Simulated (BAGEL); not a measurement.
# HF/STO-3G (density fitting with cc-pvqz-jkfit) run of C2H3BrO (SMILES CC(=O)Br)

What is the energy change on altering one bond length of C2H3BrO at HF/STO-3G (density fitting with cc-pvqz-jkfit)? 

The calculation is run with BAGEL 1.2.2.

4 further runs of the same task are left out: 4 that didn't finish.

### 1 The system as given

The species is C2H3BrO (7 atoms), meant as a singlet with charge 0. SMILES: `CC(=O)Br`. Geometry: relaxed at PBE0-D4/def2-TZVP.

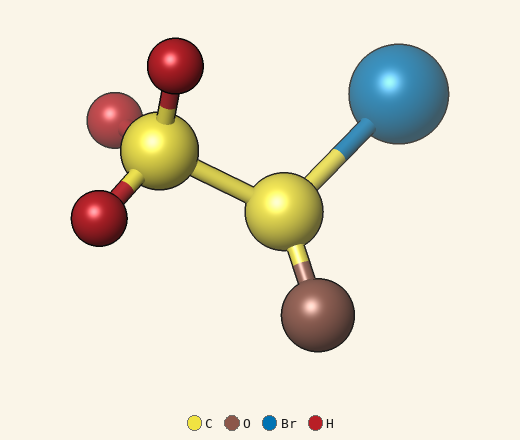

The structure, seen from a chosen angle (carbon yellow, oxygen brown, bromine blue, hydrogen red).

### 2 A single-point energy at HF/STO-3G (density fitting with cc-pvqz-jkfit)

Input file input.json:

```json
{ "bagel" : [

{
  "title" : "molecule",
  "basis" : "sto-3g",
  "df_basis" : "cc-pvqz-jkfit",
  "angstrom" : true,
  "geometry" : [
    { "atom" : "C", "xyz" : [       0.317220,       0.588950,       0.223620 ] },
    { "atom" : "C", "xyz" : [      -0.346220,      -0.731400,       0.032370 ] },
    { "atom" : "O", "xyz" : [      -0.609500,      -1.539260,       0.844740 ] },
    { "atom" : "Br", "xyz" : [      -0.791980,      -1.052340,      -1.866800 ] },
    { "atom" : "H", "xyz" : [       0.547050,       0.728270,       1.279450 ] },
    { "atom" : "H", "xyz" : [      -0.343270,       1.379670,      -0.135480 ] },
    { "atom" : "H", "xyz" : [       1.226720,       0.626100,      -0.377900 ] }
  ]
},

{ "title" : "hf" },

{ "title" : "print", "file" : "orbitals.molden", "orbitals" : true }

]}
```

On the command line:

```console
BAGEL_NUM_THREADS=1 BAGEL input.json > input.out
```

Standard output:

```text
* using 1 threads per process

  ===============================================================
  ===============================================================

  *** Geometry ***

  { "atom" : "C", "xyz" : [      0.599459,      1.112954,      0.422581 ] },
  { "atom" : "C", "xyz" : [     -0.654261,     -1.382146,      0.061170 ] },
  { "atom" : "O", "xyz" : [     -1.151788,     -2.908780,      1.596327 ] },
  { "atom" : "Br", "xyz" : [     -1.496625,     -1.988634,     -3.527741 ] },
  { "atom" : "H", "xyz" : [      1.033775,      1.376231,      2.417810 ] },
  { "atom" : "H", "xyz" : [     -0.648686,      2.607198,     -0.256020 ] },
  { "atom" : "H", "xyz" : [      2.318165,      1.183158,     -0.714128 ] },

  Number of auxiliary basis functions:      689

  Since a DF basis is specified, we compute 2- and 3-index integrals:
    o Being stored without compression. Storage requirement is 0.007 GB

  Number of basis functions:       36
  Number of electrons      :       58

    * METHOD: MOLECULE                             0.44

  *** RHF ***

  === Nuclear Repulsion ===
   229.0045795586

      * DIIS with orbital gradients will be used.

  === RHF iteration (sto-3g) ===
      0      -2694.87146219          0.02134230           0.06
      1      -2694.96896880          0.01590940           0.06
      2      -2695.04038764          0.00162573           0.05
      3      -2695.04261168          0.00069406           0.05
      4      -2695.04326092          0.00022639           0.05
      5      -2695.04332213          0.00002781           0.05
      6      -2695.04332271          0.00000827           0.05
      7      -2695.04332278          0.00000159           0.05
      8      -2695.04332279          0.00000032           0.05
      9      -2695.04332279          0.00000004           0.05
     10      -2695.04332279          0.00000001           0.05
     11      -2695.04332279          0.00000000           0.05
    * SCF iteration converged.

    * Permanent dipole moment:
           (   -0.408241,    -0.741662,    -0.339328) a.u.

    * METHOD: HF                                   0.77

    * METHOD: PRINT                                0.00

  ===============================================================
```

Run time: 1.4 s. Hardware: 1 thread of Arm Neoverse V1, shared host; peak memory 0.085 GiB.

### 3 The distorted shape, same level

Input file hf.json:

```json
{ "bagel" : [

{
  "title" : "molecule",
  "basis" : "sto-3g",
  "df_basis" : "cc-pvqz-jkfit",
  "angstrom" : true,
  "geometry" : [
    { "atom" : "C", "xyz" : [       0.515371,       0.351729,       0.331352 ] },
    { "atom" : "C", "xyz" : [      -0.148069,      -0.968621,       0.140102 ] },
    { "atom" : "O", "xyz" : [      -0.411349,      -1.776481,       0.952472 ] },
    { "atom" : "Br", "xyz" : [      -0.593829,      -1.289561,      -1.759068 ] },
    { "atom" : "H", "xyz" : [       0.745201,       0.491049,       1.387182 ] },
    { "atom" : "H", "xyz" : [      -0.343270,       1.379670,      -0.135480 ] },
    { "atom" : "H", "xyz" : [       1.424871,       0.388879,      -0.270168 ] }
  ]
},

{
  "title" : "hf"
},

{
  "title" : "print",
  "file" : "orbitals.molden",
  "orbitals" : true
}

]}
```

On the command line:

```console
BAGEL_NUM_THREADS=1 BAGEL hf.json > hf.out
```

Standard output:

```text
* using 1 threads per process

  ===============================================================
  ===============================================================

  *** Geometry ***

  { "atom" : "C", "xyz" : [      0.973910,      0.664671,      0.626165 ] },
  { "atom" : "C", "xyz" : [     -0.279810,     -1.830428,      0.264754 ] },
  { "atom" : "O", "xyz" : [     -0.777337,     -3.357063,      1.799911 ] },
  { "atom" : "Br", "xyz" : [     -1.122174,     -2.436917,     -3.324157 ] },
  { "atom" : "H", "xyz" : [      1.408226,      0.927948,      2.621394 ] },
  { "atom" : "H", "xyz" : [     -0.648686,      2.607198,     -0.256020 ] },
  { "atom" : "H", "xyz" : [      2.692616,      0.734875,     -0.510544 ] },

  Number of auxiliary basis functions:      689

  Since a DF basis is specified, we compute 2- and 3-index integrals:
    o Being stored without compression. Storage requirement is 0.007 GB

  Number of basis functions:       36
  Number of electrons      :       58

    * METHOD: MOLECULE                             0.44

  *** RHF ***

  === Nuclear Repulsion ===
   227.7642157049

      * DIIS with orbital gradients will be used.

  === RHF iteration (sto-3g) ===
      0      -2694.80904307          0.02167589           0.06
      1      -2694.90877522          0.01608408           0.05
      2      -2694.98172650          0.00168726           0.05
      3      -2694.98403430          0.00070625           0.05
      4      -2694.98469546          0.00024612           0.05
      5      -2694.98476756          0.00004926           0.05
      6      -2694.98476941          0.00001169           0.05
      7      -2694.98476951          0.00000400           0.05
      8      -2694.98476953          0.00000138           0.05
      9      -2694.98476953          0.00000067           0.05
     10      -2694.98476953          0.00000037           0.05
     11      -2694.98476953          0.00000015           0.05
     12      -2694.98476953          0.00000003           0.05
     13      -2694.98476953          0.00000001           0.05
    * SCF iteration converged.

    * Permanent dipole moment:
           (   -0.407392,    -0.752090,    -0.341708) a.u.

    * METHOD: HF                                   0.88

    * METHOD: PRINT                                0.00

  ===============================================================
```

Wall time 1.5 s (1 thread of Arm Neoverse V1, shared host); peak memory 0.085 GiB.

### 4 What came out

At HF/STO-3G (density fitting with cc-pvqz-jkfit):

```
                                                         quantity           value
                                        first shape: total energy  -2695.04332 Eh
                                       first shape: dipole moment          2.32 D
                                         first shape: HOMO energy        -8.55 eV
                                         first shape: LUMO energy         7.28 eV
                                       first shape: HOMO–LUMO gap        15.83 eV
                                    distorted shape: total energy  -2694.98477 Eh
                                   distorted shape: dipole moment          2.34 D
                                     distorted shape: HOMO energy        -8.52 eV
                                     distorted shape: LUMO energy         6.92 eV
                                   distorted shape: HOMO–LUMO gap        15.43 eV
energy change with the C1–H6 bond stretched from 1.091 to 1.418 Å        1.593 eV
```

With the C1–H6 bond stretched from 1.091 to 1.418 Å the energy rises by 1.59 eV (154 kJ/mol). The first shape isn't relaxed at this level, so the change isn't measured from a minimum. The minimal basis adds a large error of its own.
